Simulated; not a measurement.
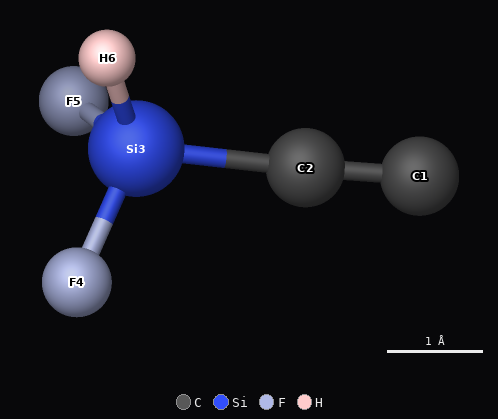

Figure 1. The input geometry (ball-and-stick view, seen at a tilt; atoms are numbered from 1 in the order of the input). Bond lengths as drawn: C–C 1.21 Å, C–Si 1.81 Å, F–Si 1.58 Å and H–Si 1.47 Å.

# Run report: C2HF2Si (charge −1), geometry relaxation

System: C2HF2Si, charge −1.
Method: PBE0/def2-SVP, RKS.

The geometry comes from this level: PBE0-D4/def2-TZVP. Figures and captions count atoms from 1; the log counts them from 0 in places.

### The input
```yaml
crystal:
  periodic: [false, false, false]
  atoms:
    - {symbol: C, position_ang: [0.858400, -2.085100, 1.052200]}
    - {symbol: C, position_ang: [0.445300, -1.082600, 0.512900]}
    - {symbol: Si, position_ang: [-0.183000, 0.459200, -0.201300]}
    - {symbol: F, position_ang: [-1.479900, 0.138200, -1.044000]}
    - {symbol: F, position_ang: [0.904100, 1.043400, -1.187100]}
    - {symbol: H, position_ang: [-0.502800, 1.463000, 0.821300]}
basis:
  gaussian:
    orbitals: def2-SVP
total_charge: -1
hamiltonian:
  xc: pbe0
relax: {}
```

Hardware: 1 thread of Arm Neoverse V2, 24 GiB of memory available, shared host.

Launch command:
```bash
dft run input.yaml --threads 1 --pin off --max-ram 3480MiB --events-out events.jsonl --progress --plain --runs-dir runs
```

### Output
```
The last accepted step is kept in runs//last_step.txt (removed where the run ends without a failure and the disk answers)
Functional definition: PBE0
  name "PBE0"
  parameter a = 0.25
  parameter kappa = 0.804
  parameter beta = 0.06672455060314922
  exchange = (1 - a)*pbe_x(kappa = kappa, mu = beta*pi^2/3) + a*exact_x
  correlation = pbe_c(beta = beta)
824 factors; integrals over basis functions are off by at most 3.3e-4 eV
mean field evaluation 1: about -15377.6510 eV, gradient 4.3e1 eV
mean field evaluation 2: about -15304.7489 eV, gradient 1.3e2 eV
mean field evaluation 4: about -15383.1042 eV, gradient 1.2e1 eV
mean field evaluation 8: about -15383.4680 eV, gradient 2.3e-1 eV
mean field evaluation 16: about -15383.4681 eV, gradient 1.9e-5 eV
mean field -15383.46811984 eV, -565.3320261150 hartree, gradient 1.9e-5 eV, S^2 0.000000; 0 other end points of the search recorded, 0 dependent functions left out
the calculation of the forces begins
reference -15383.46814057 eV, -565.3320268769 hartree; 23, 23 occupied and 56, 56 virtual orbitals, 824 factors
relax step   1: F+E_penalty+E_count = -15383.46811984 eV  Δ(F+E_penalty+E_count) = +0.000e0 eV  max|allowed force component| = 4.944e0 eV/Å  Δτ_max = 0.0000 Å  (27 SCF iters, accepted)
these checks for a lower state are left out or cut short: starts, cluster_reference, orbital_swaps, neighbouring_geometries, increment
824 factors; integrals over basis functions are off by at most 3.4e-4 eV
mean field -15383.83044068 eV, -565.3453411601 hartree, gradient 9.9e-6 eV, S^2 0.000000; 0 other end points of the search recorded, 0 dependent functions left out
the calculation of the forces begins
reference -15383.83046126 eV, -565.3453419164 hartree; 23, 23 occupied and 56, 56 virtual orbitals, 824 factors
relax step   2: F+E_penalty+E_count = -15383.83044068 eV  Δ(F+E_penalty+E_count) = -3.623e-1 eV  max|allowed force component| = 1.901e0 eV/Å  Δτ_max = 0.0750 Å  (30 SCF iters, accepted)
these checks for a lower state are left out or cut short: starts, cluster_reference, orbital_swaps, neighbouring_geometries, increment
824 factors; integrals over basis functions are off by at most 3.6e-4 eV
mean field -15383.89839047 eV, -565.3478382690 hartree, gradient 1.3e-5 eV, S^2 0.000000; 0 other end points of the search recorded, 0 dependent functions left out
the calculation of the forces begins
reference -15383.89841090 eV, -565.3478390197 hartree; 23, 23 occupied and 56, 56 virtual orbitals, 824 factors
relax step   3: F+E_penalty+E_count = -15383.89839047 eV  Δ(F+E_penalty+E_count) = -6.795e-2 eV  max|allowed force component| = 3.331e-1 eV/Å  Δτ_max = 0.0361 Å  (31 SCF iters, accepted)
these checks for a lower state are left out or cut short: starts, cluster_reference, orbital_swaps, neighbouring_geometries, increment
824 factors; integrals over basis functions are off by at most 3.6e-4 eV
mean field evaluation 32: about -15383.8858 eV, gradient 3.8e-3 eV
mean field -15383.90271495 eV, -565.3479971905 hartree, gradient 1.2e-5 eV, S^2 0.000000; 0 other end points of the search recorded, 0 dependent functions left out
the calculation of the forces begins
reference -15383.90273532 eV, -565.3479979393 hartree; 23, 23 occupied and 56, 56 virtual orbitals, 824 factors
relax step   4: F+E_penalty+E_count = -15383.90271495 eV  Δ(F+E_penalty+E_count) = -4.324e-3 eV  max|allowed force component| = 6.408e-2 eV/Å  Δτ_max = 0.0154 Å  (32 SCF iters, accepted)
these checks for a lower state are left out or cut short: starts, cluster_reference, orbital_swaps, neighbouring_geometries, increment
824 factors; integrals over basis functions are off by at most 3.6e-4 eV
mean field -15383.90334107 eV, -565.3480202000 hartree, gradient 1.2e-5 eV, S^2 0.000000; 0 other end points of the search recorded, 0 dependent functions left out
the calculation of the forces begins
reference -15383.90336145 eV, -565.3480209489 hartree; 23, 23 occupied and 56, 56 virtual orbitals, 824 factors
relax step   5: F+E_penalty+E_count = -15383.90334107 eV  Δ(F+E_penalty+E_count) = -6.261e-4 eV  max|allowed force component| = 3.140e-2 eV/Å  Δτ_max = 0.0095 Å  (33 SCF iters, accepted)
these checks for a lower state are left out or cut short: starts, cluster_reference, orbital_swaps, neighbouring_geometries, increment
824 factors; integrals over basis functions are off by at most 3.6e-4 eV
mean field -15383.90339112 eV, -565.3480220393 hartree, gradient 1.0e-5 eV, S^2 0.000000; 0 other end points of the search recorded, 0 dependent functions left out
the calculation of the forces begins
reference -15383.90341149 eV, -565.3480227881 hartree; 23, 23 occupied and 56, 56 virtual orbitals, 824 factors
relax step   6: F+E_penalty+E_count = -15383.90339112 eV  Δ(F+E_penalty+E_count) = -5.005e-5 eV  max|allowed force component| = 2.893e-2 eV/Å  Δτ_max = 0.0021 Å  (25 SCF iters, accepted)
these checks for a lower state are left out or cut short: starts, cluster_reference, orbital_swaps, neighbouring_geometries, increment
824 factors; integrals over basis functions are off by at most 3.6e-4 eV
mean field -15383.90347461 eV, -565.3480251078 hartree, gradient 1.2e-5 eV, S^2 0.000000; 0 other end points of the search recorded, 0 dependent functions left out
the calculation of the forces begins
reference -15383.90349499 eV, -565.3480258564 hartree; 23, 23 occupied and 56, 56 virtual orbitals, 824 factors
relax step   7: F+E_penalty+E_count = -15383.90347461 eV  Δ(F+E_penalty+E_count) = -8.350e-5 eV  max|allowed force component| = 9.461e-3 eV/Å  Δτ_max = 0.0061 Å  (32 SCF iters, accepted)
824 factors; integrals over basis functions are off by at most 3.6e-4 eV
mean field evaluation 64: about -15383.8860 eV, gradient 7.1e-1 eV
```

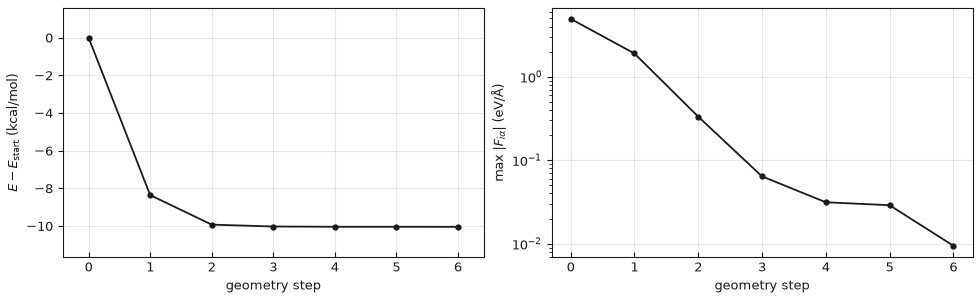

Figure 2. Progress of the relaxation, step by step (the first geometry is step 0 here and step 1 in the log).

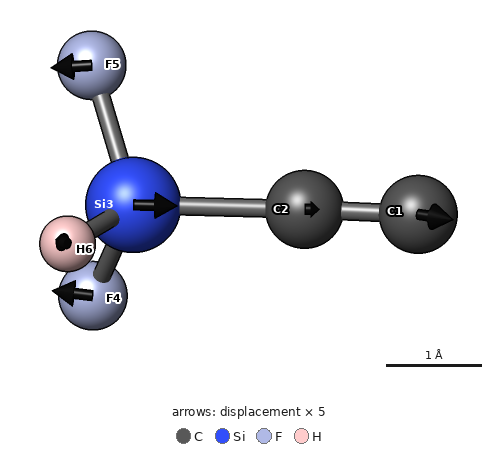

Figure 3. The starting structure with the displacements as black arrows, magnified 5 times (ball-and-stick view, seen at a tilt). The two geometries are laid on each other by the best rigid fit. The atom that moves furthest after the best rigid fit is Si3 (0.095 Å). By element the largest moves are Si 0.095 Å, F 0.089 Å, C 0.085 Å, H 0.039 Å. Distances before and after: C2–Si3 1.812 → 1.749 Å, Si3–F4 1.580 → 1.642 Å, C1–C2 1.211 → 1.260 Å, Si3–H6 1.468 → 1.497 Å. Among the angles that change: F4–Si3–F5 107.9° → 101.2°, F4–Si3–H6 109.4° → 103.2°, C2–Si3–F4 108.8° → 114.9°. Over 6 geometry steps the energy falls by 10.0 kcal/mol. Largest force component: 4.9 eV/Å at the start, 0.0095 eV/Å at the end. (Atoms are counted from 1 in the order of the input.)

```
mean field -15383.90347461 eV, -565.3480251078 hartree, gradient 1.2e-5 eV, S^2 0.000000; 1 other end points of the search recorded, 0 dependent functions left out
the calculation of the forces begins
reference -15383.90349499 eV, -565.3480258564 hartree; 23, 23 occupied and 56, 56 virtual orbitals, 824 factors
Total energy: -15383.90349499 eV, -565.3480258564 hartree
Atom 0 at     0.883012    -2.140850     1.109992 Å, force     0.004029    -0.009461     0.007305 eV/Å
Atom 1 at     0.456810    -1.111384     0.522322 Å, force    -0.002237     0.005144    -0.004796 eV/Å
Atom 2 at    -0.150009     0.378160    -0.163973 Å, force     0.002002    -0.005102     0.001342 eV/Å
Atom 3 at    -1.502781     0.216973    -1.079768 Å, force    -0.005377     0.002817     0.000584 eV/Å
Atom 4 at     0.865230     1.116159    -1.221944 Å, force     0.002192     0.005699     0.000131 eV/Å
Atom 5 at    -0.510163     1.477042     0.787371 Å, force    -0.000609     0.000903    -0.004566 eV/Å
Dipole moment:    -0.476315     1.157368    -0.613496 e Å
```

### Trajectory as extended XYZ (Å, eV, eV/Å), 7 frames, from step=1 to step=7
```
6
Properties=species:S:1:pos:R:3:forces:R:3 step=1 energy=-15383.46812
C     0.8584   -2.0851    1.0522    1.5977  -3.8773   2.0857
C     0.4453   -1.0826    0.5129   -2.0186   4.9440  -2.3518
Si   -0.1830    0.4592   -0.2013    1.4590  -3.3615   3.0919
F    -1.4799    0.1382   -1.0440   -1.7453   0.2882  -1.3053
F     0.9041    1.0434   -1.1871    0.9709   1.3200  -1.4702
H    -0.5028    1.4630    0.8213   -0.2636   0.6866  -0.0503
6
Properties=species:S:1:pos:R:3:forces:R:3 step=2 energy=-15383.83044
C     0.8833   -2.1446    1.0905    0.0637  -0.1533   0.0913
C     0.4557   -1.1086    0.5211   -0.3373   0.8276  -0.3836
Si   -0.1618    0.4051   -0.1906    0.6552  -1.4292   1.9010
F    -1.5050    0.1926   -1.0455   -0.8305   0.0496  -0.7720
F     0.8866    1.1007   -1.1891    0.5041   0.5569  -0.8532
H    -0.5166    1.4908    0.7675   -0.0553   0.1484   0.0165
6
Properties=species:S:1:pos:R:3:forces:R:3 step=3 energy=-15383.89839
C     0.8837   -2.1448    1.0952   -0.0200   0.0496  -0.0189
C     0.4552   -1.1071    0.5223    0.0471  -0.1158   0.0522
Si   -0.1505    0.3785   -0.1691    0.0030   0.0440   0.3331
F    -1.5126    0.2041   -1.0595   -0.0460   0.0281  -0.1808
F     0.8832    1.1138   -1.2033   -0.0032   0.0444  -0.1835
H    -0.5169    1.4917    0.7685    0.0190  -0.0503  -0.0020
6
Properties=species:S:1:pos:R:3:forces:R:3 step=4 energy=-15383.90272
C     0.8848   -2.1472    1.0982   -0.0218   0.0540  -0.0203
C     0.4560   -1.1087    0.5267    0.0228  -0.0529   0.0439
Si   -0.1506    0.3802   -0.1609   -0.0071   0.0145  -0.0260
F    -1.5066    0.2090   -1.0729    0.0575   0.0324   0.0007
F     0.8741    1.1130   -1.2158   -0.0641  -0.0138   0.0080
H    -0.5156    1.4899    0.7787    0.0126  -0.0342  -0.0063
6
Properties=species:S:1:pos:R:3:forces:R:3 step=5 energy=-15383.90334
C     0.8844   -2.1456    1.1036   -0.0078   0.0203  -0.0019
C     0.4564   -1.1093    0.5285    0.0095  -0.0252  -0.0013
Si   -0.1499    0.3782   -0.1622   -0.0117   0.0259  -0.0314
F    -1.5038    0.2153   -1.0780    0.0288   0.0003   0.0118
F     0.8673    1.1157   -1.2204   -0.0204  -0.0184   0.0148
H    -0.5123    1.4818    0.7825    0.0016  -0.0028   0.0081
6
Properties=species:S:1:pos:R:3:forces:R:3 step=6 energy=-15383.90339
C     0.8841   -2.1444    1.1053    0.0036  -0.0077   0.0113
C     0.4567   -1.1103    0.5267   -0.0033   0.0066  -0.0130
Si   -0.1499    0.3780   -0.1625   -0.0099   0.0216  -0.0289
F    -1.5038    0.2158   -1.0782    0.0243   0.0001   0.0104
F     0.8669    1.1160   -1.2205   -0.0171  -0.0156   0.0129
H    -0.5119    1.4811    0.7832    0.0023  -0.0049   0.0073
6
Properties=species:S:1:pos:R:3:forces:R:3 step=7 energy=-15383.90347
C     0.8830   -2.1408    1.1100    0.0040  -0.0095   0.0073
C     0.4568   -1.1114    0.5223   -0.0022   0.0051  -0.0048
Si   -0.1500    0.3782   -0.1640    0.0020  -0.0051   0.0013
F    -1.5028    0.2170   -1.0798   -0.0054   0.0028   0.0006
F     0.8652    1.1162   -1.2219    0.0022   0.0057   0.0001
H    -0.5102    1.4770    0.7874   -0.0006   0.0009  -0.0046
```

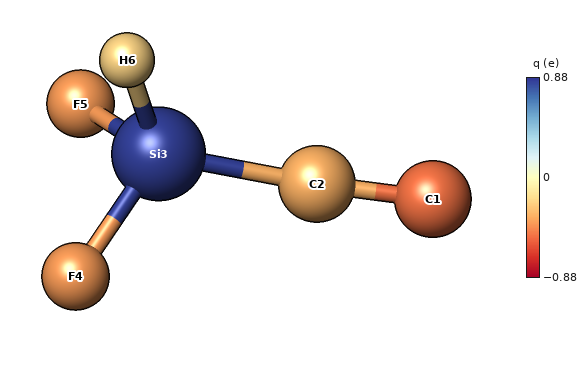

Figure 4. Mulliken charges, as the colour of each atom (ball-and-stick view, seen at a tilt; atoms are numbered from 1 in the order of the input). By element: C −0.51 to −0.33, Si +0.84, F −0.39 and H −0.21 e.

### Results in brief

```tsv
quantity	value
outcome	converged
total energy	−565.348026 hartree
basis functions	79
largest force	0.013 eV/Å
SCF solution under orbital rotations	stable
wall time	18 s
peak memory	0.15 GiB
```
